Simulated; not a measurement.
```xyz
8
charge 0, multiplicity 1
C     0.0000    0.0310    0.1623
O     0.0000    0.0402    1.4603
O     0.0000    1.2498   -0.6238
C     0.0000   -1.2880   -0.7771
H     0.0000    2.0406    0.0626
H     0.0000   -2.2582   -0.1005
H    -0.9554   -1.2804   -1.4829
H     0.9554   -1.2804   -1.4829
```

Geometry: a fixed input geometry, not necessarily a minimum.

What structure does this define?

The molecule is C₂H₄O₂. As SMILES it reads `CC(=O)O`. It has no ring. Among its groups: carboxylic acid. Coordination: 1 C trigonal planar; 1 O bent; 1 C tetrahedral.

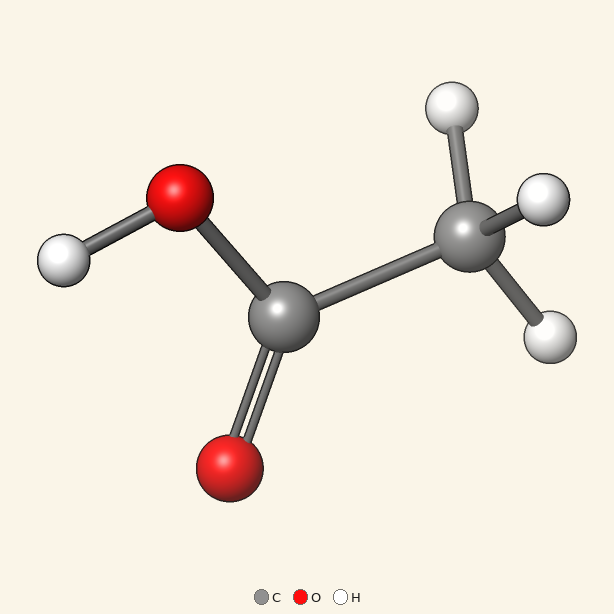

(Drawn from a calculation with the program.)
